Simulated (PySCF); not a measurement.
## Frequency calculation of HCl

System: HCl.
Method: RKS PBE0-D4/def2-TZVP, density fitting (PySCF 2.14.0).

The geometry comes from this level: PBE0-D4/def2-TZVP.

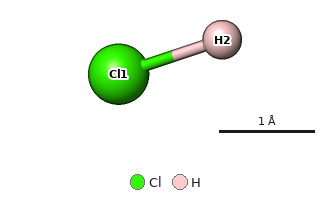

*The input geometry (ball-and-stick view, seen at a tilt; atoms are numbered from 1 in the order of the input).*

Bond lengths as drawn: Cl–H 1.28 Å.

### Input
```python
import json, numpy as np
from pyscf import gto, scf, dft, mp, cc
EV, BOHR = 27.211386245988, 0.529177210903
mol = gto.M(atom="""
Cl 2.747412 -0.508949 -1.549519
H 2.190318 -0.607685 -0.402548
""", basis="def2-tzvp", charge=0, spin=0, max_memory=8670, verbose=0)
def mean_field(mol, dm=None):
    mf = dft.RKS(mol, xc="pbe0").density_fit()
    mf.conv_tol = 1e-9; mf.grids.level = 4
    mf.kernel(dm0=dm)
    if not mf.converged: mf = mf.newton().run(mf.mo_coeff, mf.mo_occ)
    assert mf.converged
    return mf
def d4(mol):
    from pyscf.dispersion.dftd4 import DFTD4Dispersion
    real = gto.M(atom=[(mol.atom_pure_symbol(i), mol.atom_coord(i)) for i in range(2)], unit='B', charge=mol.charge, spin=None, basis='def2-svp', verbose=0)
    r = DFTD4Dispersion(real, xc="pbe0", atm=True).get_dispersion(grad=True); return r["energy"], r["gradient"]
def energy_and_gradient(mol, dm=None):
    mf = mean_field(mol, dm); e, g = d4(mol)
    return mf, (mf.e_tot + e) * EV, (mf.nuc_grad_method().kernel()[:2] + g) * EV / BOHR
out = {}
from pyscf.hessian import thermo
mf = mean_field(mol); n = mol.natm; h = mf.Hessian().kernel(); x0 = mol.atom_coords()
for i in range(n):
    for a in range(3):
        g = []
        for s in (1, -1):
            x = x0.copy(); x[i, a] += s * 0.005; g.append(d4(mol.set_geom_(x, unit='B', inplace=False))[1])
        h[i, :, a, :] += (g[0] - g[1]) / 0.01
for i in range(n): h[i, i] -= h[i].sum(0)  # translational sum rule: the analytic Hessian lacks the grid's response
w = thermo.harmonic_analysis(mol, h, imaginary_freq=False)['freq_wavenumber']; r = w[w > 0] * 1.239842e-4; T = [298.15, 498.15, 698.15, 898.15]
print("Vibrations: " + " ".join(f"{a:.2f}" for a in w) + f" cm⁻¹, zero-point energy {r.sum() / 2:.6f} eV")
A = [r.sum() / 2 + 8.617333e-5 * t * np.log(1 - np.exp(-r / 8.617333e-5 / t)).sum() for t in T]
out.update(energy=(mf.e_tot + d4(mol)[0]) * EV, converged=True, hessian=(h.transpose(0, 2, 1, 3).reshape(3 * n, -1) * EV / BOHR**2).round(5).tolist(), temperatures=T, free_energy=A)
out['s2'] = mf.spin_square()[0]; out['nelec'] = mol.nelec
print(f"Total energy {out['energy']:.6f} eV, <S^2> {out['s2']:.4f}")
json.dump(out, open("out.json", "w"), default=float)
```

Hardware: 4 threads of Arm Neoverse V2, 23 GiB of memory available, shared host.

Launch command:
```bash
OMP_NUM_THREADS=4 python run.py
```

### What the program printed
```
Vibrations: 2995.59 cm⁻¹, zero-point energy 0.185703 eV
Total energy -12535.321563 eV, <S^2> 0.0000
```

### Summary

| quantity | value |
| --- | --- |
| outcome | converged |
| total energy | −12535.3216 eV |
| wall time | 2.5 s (CPU time 6.4 s) |
| peak memory | 0.46 GiB |
